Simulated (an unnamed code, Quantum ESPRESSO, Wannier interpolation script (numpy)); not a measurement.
# free-standing triangular Nb monolayer, spacing 2.603 A: spin Hall conductivity from Wannier functions, part 2 of 2

How well does free-standing triangular Nb monolayer, spacing 2.603 A turn a charge current into a spin current?

unnamed code; PBE, plane waves, spinors with spin–orbit coupling; Wannier interpolation.

So far. Step 2 (The state with spin–orbit coupling): The moments are lost. Step 3 (Overlaps and projections): The run wrote the overlaps, projections and energies for the next step.

## Step 4: Berry-phase sums

Level of this step: Wannier interpolation of PBE plane-wave DFT on spinors with spin-orbit coupling, norm-conserving fully relativistic potentials; rigid bands, intrinsic parts; majority spin along the axis (Wannier interpolation script (numpy)).

The spin Berry curvature peaks sharply where spin–orbit coupling splits states near the Fermi energy, so the sum is repeated on finer meshes, and a temperature smooths the occupation step.

A script picks the subspace from the projections, lowers the spread by a short descent, and takes spin and orbital operators from the orthonormalised projections. Pairs of states closer than 0.02 eV are damped in the spin and orbital sums (the key broadening serves the optics alone). Meshes are rounded to multiples of the Wannier mesh, and the results are averaged over the point group, which imposes its zeros and equalities. The tops of the windows are set anew from the energies on the Wannier mesh. The key l_leaves_out drops the listed p shells from the orbital operator. The cell holds 14.0 Å along the normal, vacuum included. Logs give S/cm of that cell; tables and results give the sheet's conductance, and components with a current or field along the normal have no meaning. The axis is that of the majority spin, which the programs print as a positive magnetization.

Contents of berry.in:

```
seed = w
model = projections
fermi_energy = 0.36029
temperature = 200
threads = 2
electrons = 5
meshes = 72 72 1  156 156 1  234 234 1
reduce_mesh = true
outer_window = -4.31 37.64
frozen_window = -4.31 3.36
subspace_iterations = 15
spread_steps = 150
start = atomic
l_leaves_out = 2  # p shells of the metals
broadening = 0.2
bands_file = bands.tsv
path = 0 0 0  0.50000001 -1.4e-08 0  0.33333334 0.33333331 0  0 0 0
check_window = 1.5
```

The run is started by

```
python berry.py berry.in
```

Output:

```text
Wannier interpolation of Berry-phase quantities

 bands 114, functions 18, k-points 36 (6 6 1), neighbours 8
 states in the outer window: 88 to 104; frozen: 6 to 10
 subspace: Omega_I = 19.3962 A^2 after 15 iterations; least singular value of the projections 1.53e-02; spread descent 150 steps; share on the trial orbitals 0.9255
 total spread 27.4623 A^2
   n      centre (A)                     spread (A^2)
   1    0.0144    0.0109    5.8279     1.3553
   2   -0.0134    0.0127    8.1721     1.3549
   3    0.0130    0.0099    8.1722     1.3554
   4   -0.0119    0.0114    5.8278     1.3547
   5   -0.0416    0.0007    6.9236     2.5893
   6    0.0385    0.0008    7.0860     2.5869
[...]
sums are averaged over 48 operations of the point group (24 with time reversal)
 Fermi level of the model for 5 electrons at 200 K: 0.2930 eV (-67 meV from the typed one)

 bands on the path within 1.5 eV of the Fermi level: miss against the run's own, r.m.s. 25.3 meV, largest 78 meV (394 levels)
 model ready after 5 s

 anomalous Hall conductivity at the Fermi level (S/cm)
   mesh            T = 0: yz          zx          xy    |  T: yz          zx          xy       seconds   points summed
   72   72    1          0.0         0.0         0.0  |         0.0         0.0         0.0       1.6      5184
  156  156    1          0.0         0.0         0.0  |         0.0         0.0         0.0       0.9      2520
  234  234    1          0.0         0.0         0.0  |         0.0         0.0         0.0       1.7      5292
 mesh 72 72 1: spin Hall z:xy x:yz y:zx    -120.9      -1.0       0.1; orbital    1115.9    -483.7     415.5; Nernst   0.000   0.000   0.000
 mesh 156 156 1: spin Hall z:xy x:yz y:zx    -123.4      -1.0       0.2; orbital    1116.0    -484.5     413.2; Nernst   0.000   0.000   0.000
 mesh 234 234 1: spin Hall z:xy x:yz y:zx    -124.3      -1.0       0.1; orbital    1116.1    -484.7     412.3; Nernst   0.000   0.000   0.000
 largest part removed by the averaging on the shifted mesh 72 72 1 (noise of model and mesh): ahc 1, shc 2, ohc 6

 at the Fermi level, T = 200 K: states below 4.999, density of states 1.314 /eV a cell
[...]
plasma energies xx yy zz (eV):    5.466    5.466    0.000
[...]
spin Hall conductivity ((hbar/e) S/cm); rows current, columns field
   x         0.0        0.0        0.0
             0.0        0.0       -1.0
             0.0       -0.1        0.0
   y         0.0        0.0        1.0
             0.0        0.0        0.0
             0.1        0.0        0.0
   z         0.0     -124.3        0.0
           124.3        0.0        0.0
             0.0        0.0        0.0
 orbital (atom-centred) Hall conductivity ((hbar/e) S/cm); rows current, columns field
   x         0.0        0.0        0.0
             0.0        0.0     -484.7
             0.0     -412.3        0.0
   y         0.0        0.0      484.7
             0.0        0.0        0.0
           412.3        0.0        0.0
   z         0.0     1116.1        0.0
         -1116.1        0.0        0.0
             0.0        0.0        0.0
[...]
done after 9 s
```

It took 9.7 s on 2 threads of Arm Neoverse V1, shared host; peak memory 0.33 GiB; 14 s of CPU time.

Counting electrons on the dense mesh moves the Fermi energy by -67 meV from the typed one; the mesh and smearing of the self-consistent run and the miss of the model all enter. All sums of the script use the moved value.

The model follows the run's bands within 1.5 eV of the Fermi energy to 25 meV r.m.s. and 78 meV at worst, inside the 50 and 400 meV that were set as limits.

Wannier model against the run's bands. The electronic bands at the labelled points (eV, zero at the Fermi level of the self-consistent run; # counts the bands kept):

```tsv
point	#1	#2	#3	#4	#5	#6	#7	#8
Γ	-4.52	-4.52	-1.73	-1.73	0.34	0.34	0.42	0.42
M	-4.35	-4.35	-2.74	-2.74	2.01	2.01	3.38	3.38
K	-0.97	-0.97	-0.92	-0.92	0.05	0.05	0.16	0.16
Γ	-4.52	-4.52	-1.73	-1.73	0.34	0.34	0.42	0.42
```

The same for DFT:

```tsv
point	#1	#2	#3	#4	#5	#6	#7	#8
Γ	-4.52	-4.52	-1.73	-1.73	0.34	0.34	0.42	0.42
M	-4.35	-4.35	-2.74	-2.74	2.01	2.01	3.18	3.18
K	-0.97	-0.97	-0.92	-0.92	0.04	0.04	0.16	0.16
Γ	-4.52	-4.52	-1.73	-1.73	0.34	0.34	0.42	0.42
```

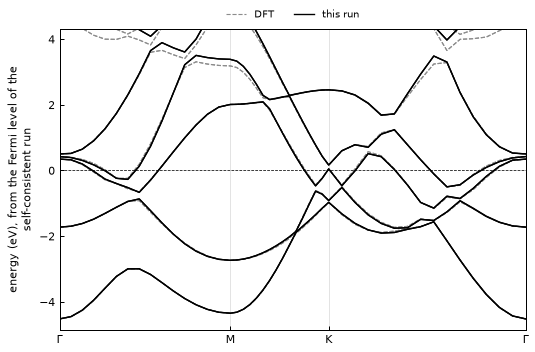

Electronic bands along the path; dashed: DFT.

On the meshes from coarse to fine the spin Hall component z:xy at 200 K reads -0.437, -0.446 and -0.449 (hbar/e) e²/h. The last step changes it by under 1 %, so at the Fermi energy the sum has settled for this model.

T = 200 K, mesh [234, 234, 1]. Spin Hall conductivity, z:xy against shift of the Fermi energy, zero at the neutral filling:

```tsv
shift of the Fermi energy (eV)	spin Hall conductivity, z:xy ((hbar/e) e²/h)
-1.4	0.703
-1.2	-0.126
-1.0	-0.229
-0.8	-0.978
-0.6	0.0300
-0.4	0.096
-0.2	-0.209
0.0	-0.449
0.2	-1.17
0.4	-1.03
0.6	-0.770
0.8	-0.254
1.0	-0.086
1.2	0.00800
1.4	0.147
```

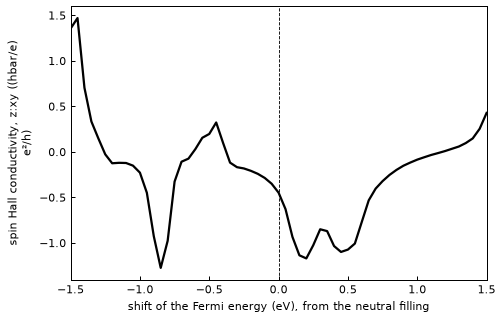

Spin Hall conductivity, z:xy against shift of the Fermi energy.

## Step 5: Size in conductance quanta

The log gives -124.3 (ħ/e) × S/cm for a cell 14.00 Å high. A sheet's conductance is that value times the height: -124.3 S/cm × 14.00×10⁻⁸ cm = -1.740×10⁻⁵ S. One quantum is e²/h = 3.874×10⁻⁵ S, so the sheet carries -0.449 (ħ/e) × e²/h, whatever the vacuum.

## Step 6: Outcome

| Item | Value |
| --- | --- |
| state | non-magnetic |
| spin Hall conductivity z:xy (spin:current,field) at 200 K | -0.449 (hbar/e) e²/h |
| Wannier functions | 18, miss along the path 25 meV r.m.s. near the Fermi energy |

What this shows: The spin Hall conductivity z:xy is -0.449 (hbar/e) e²/h. Within ±1.0 eV this spin Hall component is largest in size, about -1.3, with the Fermi energy shifted by -0.85 eV, and it changes sign in that range; away from zero shift the mesh wasn't checked. Only the intrinsic part is computed; wherever there are carriers, scattering adds side-jump and skew parts of either sign. The typed moments were lost or fell under 0.15 μB, so the values are those of a state taken as non-magnetic. The atoms were not relaxed.

[Logs and program files are shortened in this print: banners, set-up blocks, solver, clock and traceback lines can be left out without a mark of their own.]

[Logs are printed without paths, hosts, clocks, repeated set-up lines and the standing remarks that a program may print on its own settings, such as how far it seeks lower states.]

[Hosts, paths, dates, database ids (printed as entryN), source tags and the programs' standing remarks are cut or masked in the printed files.]

[Where a cell is said to come from a database of computed structures, the database is the Materials Project.]

[Lattice constants of own cells that a recipe calls measured were typed without a cited source.]

[This study's Quantum ESPRESSO runs used version 7.5.]
